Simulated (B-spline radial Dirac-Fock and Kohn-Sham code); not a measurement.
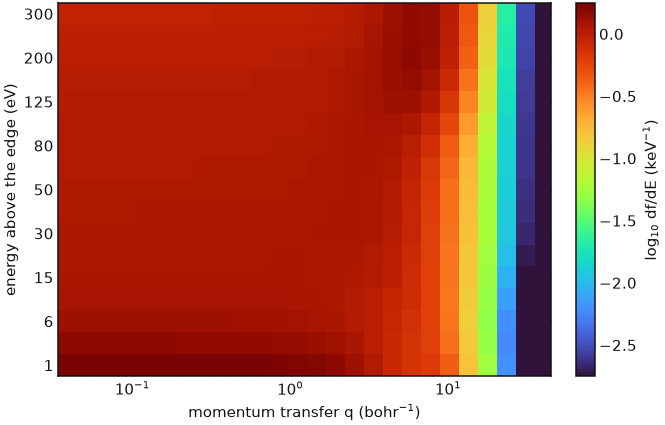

The generalised oscillator strength of one subshell against momentum transfer and energy above the edge (a Bethe surface; one row an energy, not to scale). System: neutral mendelevium, N3 (4p3/2) edge at 1403.4 eV (a computed orbital energy). Computed with a B-spline radial code: first Born approximation, a Dirac–Hartree–Slater potential with a Latter tail, continuum alone (no white lines).

Question: What is the optical limit 200 eV above the edge?

Answer: 0.996 keV⁻¹.

Question: Is there a maximum at finite q at 200 eV above the edge?

Answer: Yes, 1.47 keV⁻¹ near q = 5.8 bohr⁻¹.
